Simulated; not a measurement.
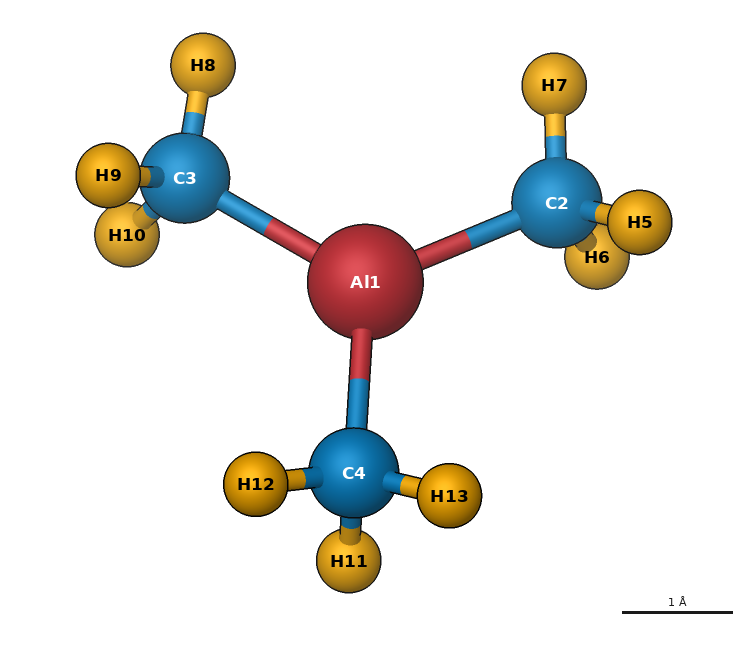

Orthographic view with a scale bar. The computed geometry is a stationary point of PBE0-D4/def2-TZVP, a saddle point of order 1.

Give an XYZ file in the frame of the picture: x to the right, y up, z towards the viewer, origin at the mean of the atomic positions.

```xyz
13
C3H9Al
Al   0.00   0.03   0.03
C    1.75   0.76  -0.47
C   -1.65   0.99  -0.42
C   -0.10  -1.71   0.92
H    2.51   0.58   0.30
H    2.12   0.27  -1.38
H    1.73   1.83  -0.68
H   -1.48   2.01  -0.75
H   -2.34   1.01   0.42
H   -2.17   0.47  -1.23
H   -0.15  -2.51   0.17
H   -1.00  -1.81   1.54
H    0.77  -1.92   1.54
```

Timing: the PBE0-D4/def2-TZVP relaxation behind this took 27 s (wall time) on one NVIDIA H100 GPU, with 4 threads of AMD EPYC 7R13. Shared host and GPU; development build.
